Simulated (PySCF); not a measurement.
# C5H12N2: a tour of settings, part 2 of 2

PySCF 2.14.0. Atoms count from 0. Earlier steps stand in the parts before.

## 6. J couplings: BHandHLYP/6-311G** in chloroform

Job settings and geometry (Å):

```
{"job": {"kind": "j", "xc": "BHandHLYP", "basis": "6-311G**", "solvent": "chloroform"}, "charge": 0, "multiplicity": 1}
C      2.687692     0.491941    -0.552144
C      2.075887    -0.816927    -0.049372
N      0.662687    -0.935734    -0.323428
N     -0.138494    -0.294521     0.552030
C     -1.327238     0.047375     0.270128
C     -1.992715    -0.120053    -1.075106
C     -2.145650     0.661000     1.362613
H      2.195467     1.337263    -0.076685
H      2.566727     0.579858    -1.630799
H      3.748582     0.527021    -0.319582
H      2.578305    -1.668921    -0.517599
H      2.190264    -0.888535     1.033443
H      0.424679    -0.862849    -1.312122
H     -2.091722    -1.177530    -1.322831
H     -1.401107     0.355104    -1.860657
H     -2.980519     0.330459    -1.068439
H     -3.047334     0.073473     1.533274
H     -1.566036     0.700321     2.279666
H     -2.449281     1.670504     1.085313
```

Method: BHandHLYP/6-311G** indirect spin-spin coupling, non-relativistic, IEF-PCM chloroform.

What it wrote:

```text
coarse grid: 15000 points
cycle   1  E = -307.0738713430  dE =  9.383e-01  |g| = 3.623e-01  |ddm| = 3.223e+00
cycle   2  E = -307.1001207928  dE = -2.625e-02  |g| = 2.225e-01  |ddm| = 5.363e-01
cycle   3  E = -307.1102929799  dE = -1.017e-02  |g| = 6.483e-02  |ddm| = 2.080e-01
cycle   4  E = -307.1110326121  dE = -7.396e-04  |g| = 3.163e-02  |ddm| = 5.558e-02
cycle   5  E = -307.1112389009  dE = -2.063e-04  |g| = 6.004e-03  |ddm| = 2.635e-02
cycle   6  E = -307.1112478365  dE = -8.936e-06  |g| = 1.961e-03  |ddm| = 6.354e-03
final grid: 142488 points
cycle   7  E = -307.1096220908  dE = -2.042e-05  |g| = 3.871e-03  |ddm| = 1.914e-02
cycle   8  E = -307.1096228118  dE = -7.210e-07  |g| = 3.564e-03  |ddm| = 5.389e-03
cycle   9  E = -307.1096256666  dE = -2.855e-06  |g| = 5.792e-04  |ddm| = 2.434e-03
cycle  10  E = -307.1096257323  dE = -6.569e-08  |g| = 1.687e-04  |ddm| = 4.892e-04
cycle  11  E = -307.1096257388  dE = -6.463e-09  |g| = 5.148e-05  |ddm| = 1.922e-04
cycle  12  E = -307.1096257393  dE = -5.579e-10  |g| = 1.238e-05  |ddm| = 4.271e-05
converged SCF energy = -307.1096257393

Indirect spin-spin couplings (Hz)
  i      j    bonds     total        FC       PSO       DSO        SD
  0 C    1 C    1     41.185    41.376    -0.380     0.189         -
  0 C    2 N    2      0.722     0.518     0.187    -0.003     0.020
  0 C    3 N    3     -0.153    -0.214    -0.000    -0.002     0.063
  0 C    4 C    4      0.366     0.371     0.029    -0.034         -
  0 C    5 C    5     -0.182    -0.177     0.016    -0.022         -
  0 C    6 C    5     -0.224    -0.214     0.020    -0.030         -
  0 C    7 H    1    132.335   130.524     1.129     0.683         -
  0 C    8 H    1    130.727   128.850     1.210     0.667         -
  0 C    9 H    1    128.690   126.832     1.232     0.625         -
  0 C   10 H    2     -1.707    -1.577     0.077    -0.207         -
  0 C   11 H    2     -3.348    -3.250     0.084    -0.182         -
  0 C   12 H    3      2.000     1.917     0.093    -0.009         -
  0 C   13 H    6      0.324     0.345     0.127    -0.148         -
  0 C   14 H    6      0.263     0.252    -0.047     0.059         -
  0 C   16 H    6      0.380     0.417     0.159    -0.195         -
  0 C   18 H    6      0.397     0.419     0.059    -0.081         -
  1 C    2 N    1    -15.299   -14.760     0.187    -0.105    -0.622
  1 C    3 N    2     -6.214    -6.419     0.247    -0.004    -0.039
  1 C    4 C    3      5.523     5.570     0.042    -0.089         -
  1 C    5 C    4     -0.350    -0.336     0.039    -0.053         -
  1 C    6 C    4     -0.460    -0.450     0.043    -0.053         -
  1 C    7 H    2     -6.362    -6.316     0.067    -0.113         -
  1 C    8 H    2     -6.062    -6.010     0.086    -0.139         -
  1 C    9 H    2     -2.956    -2.967     0.156    -0.145         -
  1 C   10 H    1    140.861   139.435     0.506     0.920         -
  1 C   11 H    1    143.910   142.585     0.359     0.966         -
  1 C   12 H    2      3.078     3.120     0.297    -0.339         -
  1 C   14 H    5      0.302     0.330     0.074    -0.103         -
  1 C   15 H    5     -0.172    -0.118     0.240    -0.294         -
  1 C   18 H    5      0.371     0.409     0.164    -0.202         -
  2 N    3 N    1    -11.163    -9.145    -1.458     0.048    -0.609
  2 N    4 C    2     -0.939    -0.123     0.606     0.016    -1.439
  2 N    5 C    3     -2.644    -2.724     0.081    -0.011     0.009
  2 N    6 C    3     -3.014    -3.085     0.086     0.035    -0.050
  2 N    7 H    3     -0.793    -0.888     0.070    -0.009     0.034
  2 N    8 H    3     -1.055    -1.046    -0.009    -0.018     0.018
  2 N    9 H    3     -3.968    -4.078    -0.046     0.169    -0.014
  2 N   10 H    2     -3.750    -3.706    -0.049     0.012    -0.007
  2 N   11 H    2      1.988     2.102    -0.082     0.009    -0.041
  2 N   12 H    1    -78.661   -75.977    -2.011    -0.497    -0.176
  2 N   13 H    4     -1.029    -1.044     0.035    -0.072     0.052
  2 N   14 H    4     -1.981    -2.015     0.045    -0.075     0.064
  2 N   15 H    4     -0.851    -0.952    -0.067     0.134     0.034
  2 N   16 H    4     -1.015    -1.059    -0.087     0.119     0.011
  2 N   18 H    4     -3.330    -3.349    -0.096     0.129    -0.013
  3 N    4 C    1    -18.832   -22.131     7.359    -0.108    -3.951
  3 N    5 C    2      3.343     2.852     0.498     0.016    -0.023
  3 N    6 C    2    -12.154   -12.316     0.196     0.001    -0.035
  3 N   10 H    3     -6.036    -6.172     0.012     0.189    -0.065
  3 N   11 H    3     -2.203    -2.252     0.240    -0.111    -0.080
  3 N   12 H    2      2.941     2.653     0.156     0.191    -0.058
  3 N   13 H    3     -3.507    -3.695     0.102     0.056     0.029
  3 N   14 H    3     -2.807    -3.063     0.162     0.040     0.055
  3 N   15 H    3     -1.472    -1.680    -0.026     0.200     0.034
  3 N   16 H    3     -4.803    -5.038     0.042     0.131     0.063
  3 N   17 H    3     -3.282    -3.486     0.283    -0.106     0.027
  3 N   18 H    3     -5.387    -5.627     0.050     0.125     0.065
  4 C    5 C    1     48.778    49.817    -1.286     0.247         -
  4 C    6 C    1     64.071    65.067    -1.235     0.239         -
  4 C    9 H    5      0.180     0.216     0.229    -0.264         -
  4 C   10 H    4      1.204     1.249     0.334    -0.379         -
  4 C   12 H    3      4.751     5.425    -0.719     0.045         -
  4 C   13 H    2    -10.989   -11.058     0.065     0.003         -
  4 C   14 H    2     -9.992   -10.033     0.039     0.002         -
  4 C   15 H    2     -5.466    -5.267    -0.189    -0.010         -
  4 C   16 H    2    -11.691   -11.650    -0.026    -0.015         -
  4 C   17 H    2     -7.880    -7.622    -0.201    -0.058         -
  4 C   18 H    2    -11.861   -11.820    -0.027    -0.014         -
  5 C    6 C    2      7.318     7.537    -0.205    -0.014         -
  5 C   13 H    1    131.603   129.674     1.210     0.719         -
  5 C   14 H    1    129.193   127.220     1.241     0.732         -
  5 C   15 H    1    137.137   135.333     1.109     0.695         -
  5 C   16 H    3      2.565     2.604    -0.020    -0.020         -
  5 C   17 H    3      7.287     7.406     0.337    -0.457         -
  5 C   18 H    3      2.413     2.457    -0.009    -0.035         -
  6 C   10 H    5      0.163     0.206     0.221    -0.264         -
  6 C   13 H    3      2.851     2.937     0.213    -0.299         -
  6 C   14 H    3      3.572     3.664     0.245    -0.336         -
  6 C   15 H    3      3.691     3.662    -0.100     0.129         -
  6 C   16 H    1    131.607   129.731     1.186     0.690         -
  6 C   17 H    1    133.606   131.918     0.986     0.703         -
  6 C   18 H    1    131.097   129.215     1.190     0.691         -
  7 H    8 H    2    -13.410   -13.220     2.313    -2.503         -
  7 H    9 H    2    -14.489   -14.259     2.424    -2.654         -
  7 H   10 H    3     12.536    13.029     2.336    -2.829         -
  7 H   11 H    3      4.225     4.298     0.239    -0.312         -
  7 H   12 H    4     -0.344    -0.176     0.397    -0.565         -
  7 H   13 H    7     -0.168    -0.049     0.520    -0.640         -
  7 H   16 H    7     -0.171    -0.059     0.501    -0.612         -
  8 H    9 H    2    -14.699   -14.475     2.447    -2.671         -
  8 H   10 H    3      4.043     4.154     0.397    -0.508         -
  8 H   11 H    3     12.668    13.157     2.323    -2.813         -
  8 H   14 H    7      0.182     0.067    -0.690     0.805         -
  9 H   10 H    3      2.229     2.334     0.400    -0.506         -
  9 H   11 H    3      2.591     2.685     0.374    -0.468         -
  9 H   12 H    4     -0.874    -0.601     1.339    -1.613         -
 10 H   11 H    2    -14.986   -14.746     1.941    -2.181         -
 10 H   12 H    3      0.296     0.397     0.524    -0.625         -
 10 H   15 H    6     -0.159     0.021     0.885    -1.065         -
 10 H   18 H    6     -0.280    -0.104     0.836    -1.012         -
 11 H   12 H    3     10.177    10.711     3.023    -3.557         -
 12 H   13 H    5      0.656     0.360    -1.509     1.805         -
 12 H   14 H    5      0.219    -0.295    -2.499     3.014         -
 12 H   15 H    5     -0.543    -0.392     0.813    -0.964         -
 12 H   16 H    5     -0.469    -0.256     0.937    -1.151         -
 12 H   17 H    5     -0.265     0.037     1.174    -1.476         -
 12 H   18 H    5      0.496     0.692     0.797    -0.993         -
 13 H   14 H    2    -20.064   -19.924     2.192    -2.332         -
 13 H   15 H    2    -15.507   -15.298     2.312    -2.521         -
 13 H   16 H    4     -3.840    -3.758     0.211    -0.293         -
 13 H   18 H    4     -3.669    -3.401     1.303    -1.571         -
 14 H   15 H    2    -15.188   -14.992     2.261    -2.457         -
 14 H   16 H    4     -2.890    -2.617     1.340    -1.613         -
 14 H   17 H    4      0.324     0.606     1.386    -1.668         -
 14 H   18 H    4     -3.373    -3.253     0.411    -0.531         -
 15 H   17 H    4      0.929     1.189     1.384    -1.643         -
 16 H   17 H    2    -14.447   -14.204     2.361    -2.604         -
 16 H   18 H    2    -20.155   -19.974     2.346    -2.527         -
 17 H   18 H    2    -14.445   -14.203     2.361    -2.603         -
```

Wall time 40 s (1 thread of AMD EPYC 7R13, shared host); peak memory 1.1 GiB.

The basis is not made for couplings: without tight functions at the nuclei these values are rough.

Couplings of 1 Hz or more over one to four bonds, nine at most for each number, with means over like pairs (isotopes 13C, 1H, 15N):

```csv
pair,bonds,J (Hz),Fermi contact (Hz),dihedral (°)
C1–H10,1,142.4,141.0,–
C5–H13,1,132.6,130.7,–
C6–H16,1,132.1,130.3,–
C0–H7,1,130.6,128.7,–
N2–H12,1,-78.7,-76.0,–
C4–C6,1,64.1,65.1,–
C4–C5,1,48.8,49.8,–
C0–C1,1,41.2,41.4,–
N3–C4,1,-18.8,-22.1,–
H13–H14,2,-16.9,-16.7,–
H16–H17,2,-16.3,-16.1,–
H10–H11,2,-15.0,-14.7,–
H7–H8,2,-14.2,-14.0,–
N3–C6,2,-12.2,-12.3,–
C4–H16,2,-10.5,-10.4,–
C4–H13,2,-8.8,-8.8,–
C5–C6,2,7.3,7.5,–
C1–N3,2,-6.2,-6.4,–
H7–H10,3,6.4,6.6,–
C1–C4,3,5.5,5.6,158
H10–H12,3,5.2,5.6,–
C4–H12,3,4.8,5.4,21
N3–H16,3,-4.5,-4.7,–
N3–H10,3,-4.1,-4.2,–
C5–H16,3,4.1,4.2,–
C6–H13,3,3.4,3.4,–
N2–C6,3,-3.0,-3.1,176
N2–H16,4,-1.4,-1.5,–
H13–H16,4,-1.4,-1.2,–
N2–H13,4,-1.3,-1.3,–
```

Means hide unlike values in this fixed geometry: C4–H13 from -11.0 to -5.5 Hz; H7–H10 from 2.2 to 12.7 Hz; H10–H12 from 0.3 to 10.2 Hz. They hold only if the pairs exchange fast.

The spin-dipole term was solved for some atoms only; pairs without it lack that part.

Quadrupole couplings from the field gradients of the same density:

```csv
atom,isotope,eQq/h (MHz),η
N2,14N,-6.557,0.34
N3,14N,-5.801,0.14
```

Shifts (BHandHLYP/pcSseg-1, unscaled) and these couplings together give the proton spectrum at 500 MHz below.

1H NMR δ 3.81 (br s, 1H), 3.36 (q, J = 6.4 Hz, 2H), 1.99 (q, J = 1.4 Hz, 3H), 1.63 (q, J = 1.4 Hz, 3H), 0.99 (t, J = 6.4 Hz, 3H). The letters are first-order; like nuclei with unlike couplings give more lines.

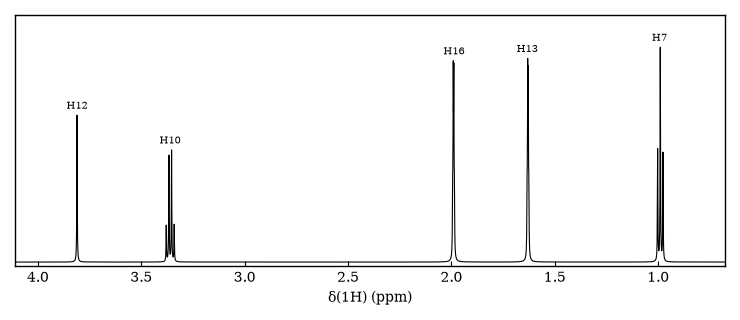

Simulated proton spectrum at 500 MHz, by exact diagonalisation of each spin system; lines 1.2 Hz wide, exchangeable protons uncoupled.

## 7. Side by side: NMR shifts

Isotropic shieldings (ppm) of some atoms, chosen among heavy atoms and hydrogens apart, means over like atoms, with basis size and wall time:

```csv
run,C4,C1,C0,C5,H12,H7,N3,functions,time
BHandHLYP/pcSseg-1,46.4,137.2,166.7,171.5,28.09,30.90,-118.1,179,27 s
KT3/IGLO-II,67.4,138.5,170.6,176.8,27.76,31.31,-68.5,226,41 s
PBE0/6-31G-J,59.6,145.0,174.0,177.9,28.89,31.97,-103.3,132,18 s
```

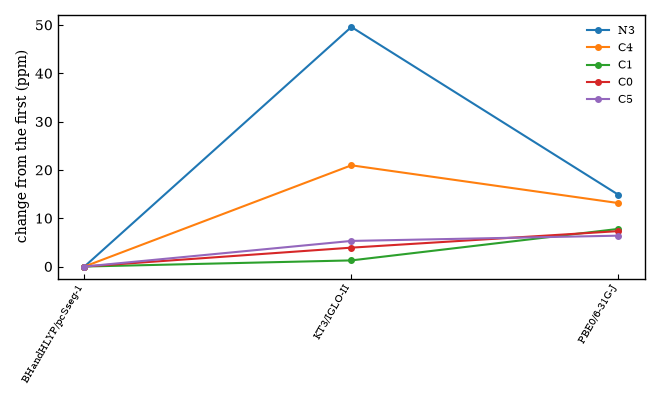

How five of the tabulated atoms move from run to run.

## 8. Results

The summary covers parts 1 to 2.

```
                                                                   quantity                                            value
                                13C shifts against TMS (BHandHLYP/pcSseg-1)                140.2, 49.3, 29.4, 19.9, 15.1 ppm
1H shifts against TMS (BHandHLYP/pcSseg-1, means over atoms taken as alike)                 3.81, 3.36, 1.99, 1.63, 0.99 ppm
                                15N shifts against NH3 (BHandHLYP/pcSseg-1)                                 385.2, 136.5 ppm
 potential on the surface of density 0.002 e/bohr³, 1st and 99th percentile                               -1.65 V and 1.34 V
                         largest coupling of the table (BHandHLYP/6-311G**)  1J(C,H) C1–H10, 142.4 Hz (mean over like pairs)
                                               range of the shielding of N3                              -118.1 to -68.5 ppm
                                              property runs in this session  5, of which 1 failed and 0 gave unsound results
```

**Reading.** Single values in the summary come from the first sound run of each kind (BHandHLYP/pcSseg-1; BHandHLYP/6-311G**), which need not be the best level. At BHandHLYP/pcSseg-1: The largest span, 554 ppm, is at N3, where the paramagnetic term is -448 ppm. Of the pairs tabulated at BHandHLYP/6-311G**, C1–H10 (mean over like pairs) couples most strongly (142.4 Hz; Fermi contact 141.0 Hz). Couplings across rotatable bonds belong to this one conformer; where others are populated, the observed values are averages. Across the 3 runs the shielding of N3 moves most, between -118.1 (BHandHLYP/pcSseg-1) and -68.5 ppm (KT3/IGLO-II). Couplings from bases without tight functions are rough.
